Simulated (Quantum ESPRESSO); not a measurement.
# MgI₂ and SrI₂: how the bands change down the column

MgI₂ and SrI₂ in single layers of one structure, both from a PBE calculation with spin–orbit coupling by Quantum ESPRESSO. They differ in one element alone, Mg and Sr, which stand in one column of the periodic table. Each panel has its zero at its own valence-band top.

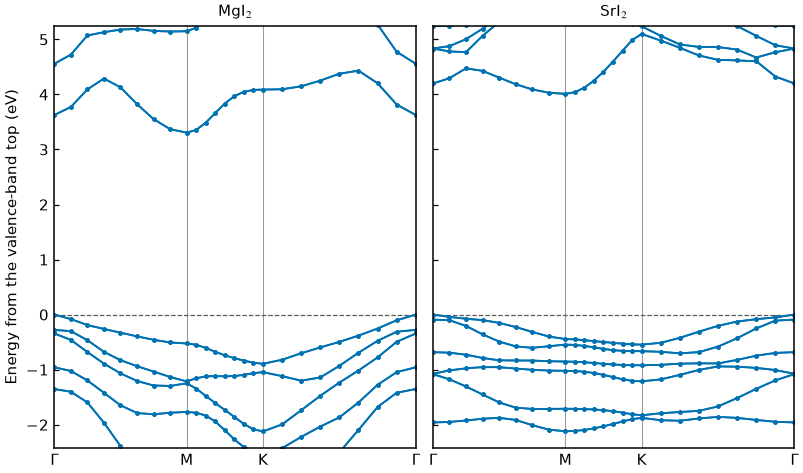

| compound | a (Å) | gap on the path (eV) | kind | valence top | conduction bottom |
| --- | --- | --- | --- | --- | --- |
| MgI₂ | 4.21 | 3.31 | indirect | Γ | M |
| SrI₂ | 4.83 | 4.01 | indirect | Γ | M |

From MgI₂ to SrI₂ the gap rises, from 3.31 to 4.01 eV. Both gaps are indirect on this path. Spin–orbit coupling is included.

Wall times in the study that this comes from, which may hold more runs than are used here (Quantum ESPRESSO's pw.x, PBE, spin-orbit, 3 atoms, cutoff 76 Ry), all on 4 MPI ranks of Arm Neoverse V1, shared host:

| run | formula | k-mesh | wall time |
| --- | --- | --- | --- |
| SCF | MgI2 | 9×9×1 | 2.4 min |
| bands at fixed density | MgI2 | – | 1.7 min |
| SCF | SrI2 | 9×9×1 | 3.9 min |
| bands at fixed density | SrI2 | – | 3.2 min |

Each time is that of one step. Some steps read the files of earlier runs, which need not all be listed here.

[This study's Quantum ESPRESSO runs used version 7.5.]
